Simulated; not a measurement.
C2H9NOSi2

Input

```
crystal:
  periodic: [false, false, false]
  atoms:
    - {symbol: C, position_ang: [-2.150833, -0.268351, -0.271622]}
    - {symbol: C, position_ang: [0.821986, -1.818368, -1.339435]}
    - {symbol: N, position_ang: [0.851169, -0.534263, -0.834379]}
    - {symbol: O, position_ang: [0.009068, -2.654255, -0.999775]}
    - {symbol: Si, position_ang: [-0.408675, -0.193150, 0.415416]}
    - {symbol: Si, position_ang: [2.056487, 0.666160, -1.348894]}
    - {symbol: H, position_ang: [-2.270688, 0.420876, -1.122604]}
    - {symbol: H, position_ang: [-2.379668, -1.290010, -0.607956]}
    - {symbol: H, position_ang: [-2.876690, 0.018543, 0.507078]}
    - {symbol: H, position_ang: [-0.072547, 1.200240, 0.837999]}
    - {symbol: H, position_ang: [-0.213227, -1.102766, 1.574774]}
    - {symbol: H, position_ang: [2.892379, 0.019876, -2.398061]}
    - {symbol: H, position_ang: [1.381072, 1.870260, -1.906829]}
    - {symbol: H, position_ang: [2.910741, 1.082073, -0.202536]}
    - {symbol: H, position_ang: [1.611901, -2.040297, -2.095882]}
basis:
  gaussian: {orbitals: def2-SVPD}
hamiltonian: {xc: {name: PBE0}}
output: {forces: true, orbitals: {seedname: orbitals}}
```

Command:

```sh
dft run input.yaml --threads 2 --pin off --max-ram 5220MiB --events-out events.jsonl --progress --plain --runs-dir runs
```

Geometry: B3LYP/def2-SVP.

The calculation used isolated molecule in a Gaussian basis; Kohn-Sham density functional theory, functional PBE0.

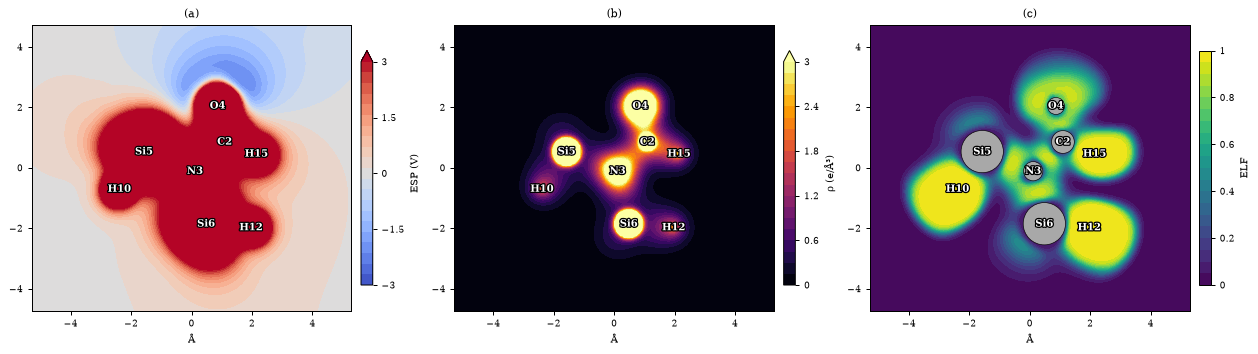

Figure 1. (a) electrostatic potential; (b) electron density; (c) electron localisation function on the plane of atoms N3, C2 and H15. Grey discs cover the atomic cores in the ELF map.

### Describe what can be read from this map.

The section cuts through C, N, O, Si and H sites. C–O (1.21 Å): the density is about 3.3 e/Å³ at the midpoint; the ELF peaks at about 0.85 between the atoms; a short, multiple covalent bond. C–N (1.38 Å): ρ is about 2.2 e/Å³ halfway; the ELF peaks at about 0.90 between the atoms (localised, covalent bonding). Si–N (1.78 Å): the density is about 0.99 e/Å³ at the midpoint; the ELF peaks at about 0.90 between the atoms: a shared but strongly polarised pair. C–H (1.12 Å): ρ is about 2 e/Å³ halfway; the ELF climbs to about 1 towards the hydrogen, as it does in any bond to H; a covalent bond by its length. Si–H (1.49 Å): the density is about 0.77 e/Å³ at the midpoint; the ELF climbs to about 1 towards the hydrogen. The ELF also peaks beside O4, away from the bonds: lone-pair regions. In this plane, outside the dense part of the molecule, the potential is most negative (−2.1 V) near O4.

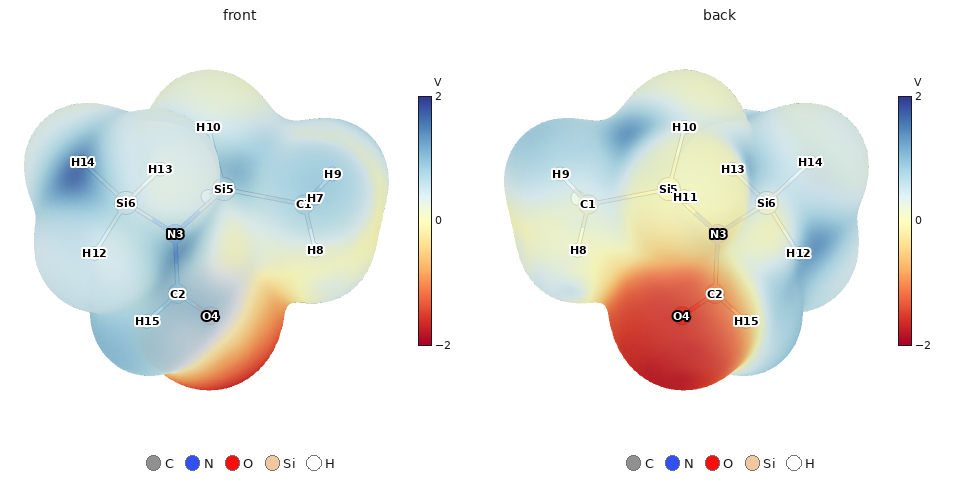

Figure 2. The molecular electrostatic potential painted on the density surface at 0.002 e/bohr³, seen from the front and from behind; red is negative and blue positive.

### Describe the electrostatic potential map.

The most negative region (about −1.8 V) lies over O4, the most positive (about +1.5 V) over Si6. O4 is a likely acceptor of a hydrogen bond.

### What dipole moment does the calculation give?

Its dipole moment is 2.57 D.

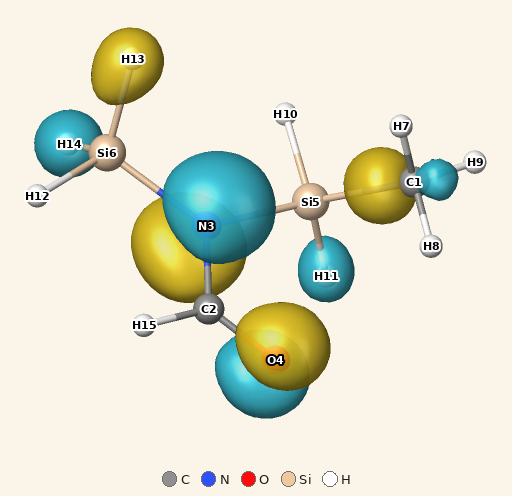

Figure 3. The HOMO−1 at ±0.15 Å⁻³ᐟ² (yellow and cyan are the two phases), seen at a tilt.

### Describe this orbital and give its energy.

By Hirshfeld shares it lies mainly on N3 (about 35 %), O4 (about 20 %), Si5 (about 5 %) and C2 (about 5 %). Its energy is −8.02 eV.

Cost: the run behind this (15 atoms in its input) took 5.7 s on 2 threads of Intel Xeon 6975P-C (Granite Rapids). The host was shared, so the time is rough. The program was a development build.
